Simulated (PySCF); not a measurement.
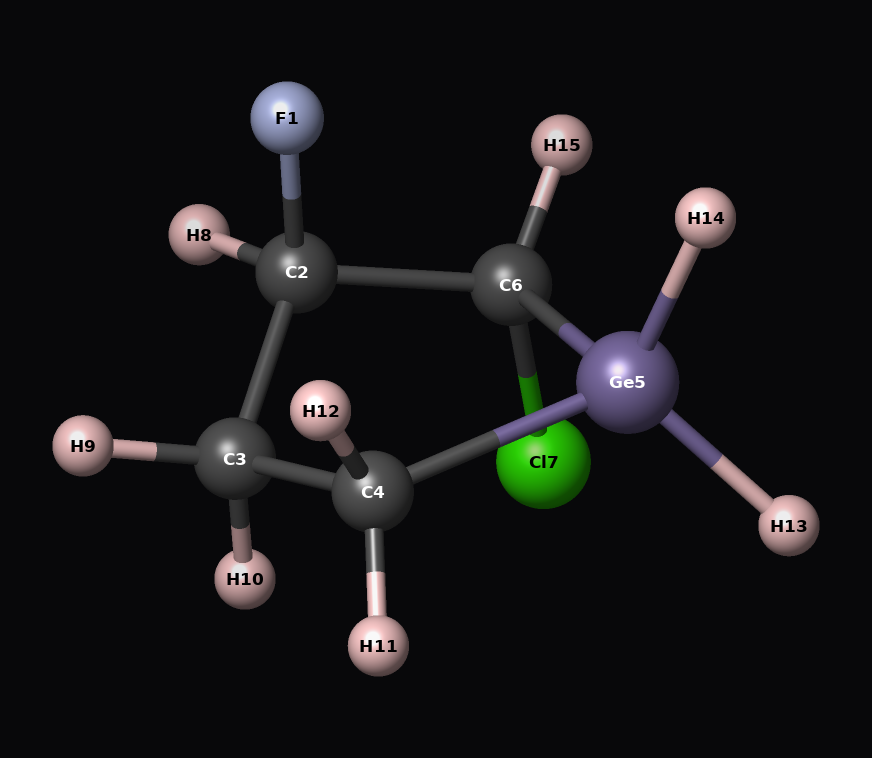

The geometry was computed by an optimisation with GFN2-xTB. No frequency run is at hand to confirm it as a minimum. Properties computed with B3LYP/pcJ-1 (pcSseg-1 on Ge) indirect spin-spin coupling, non-relativistic, gas phase (PySCF 2.14.0). Isotopes: 13C, 19F, 1H.

Give the spin–spin coupling constants of these pairs, with the number of bonds between them: F1/C2, F1/H8, F1/H15, F1/H9, F1/H10.

| pair | bonds apart | J (Hz) |
| --- | --- | --- |
| F1, C2 | 1 | −212.5 |
| F1, H8 | 2 | 57.9 |
| F1, H15 | 3 | 6.9 |
| F1, H9 | 3 | 9.5 |
| F1, H10 | 3 | 43.8 |

Density functionals are unreliable for couplings to fluorine, so those rows may be far off.

The geometry is semi-empirical. Around Ge such bond lengths and angles can be off by a tenth of an ångström or more and by several degrees, and values that hang on the shape move with them.

The PySCF run behind this (15 atoms in its input) needed 3.9 min on one thread of Intel Xeon at 2.5 GHz, with a peak memory of 1.2 GiB. The host was shared, so the time is rough.
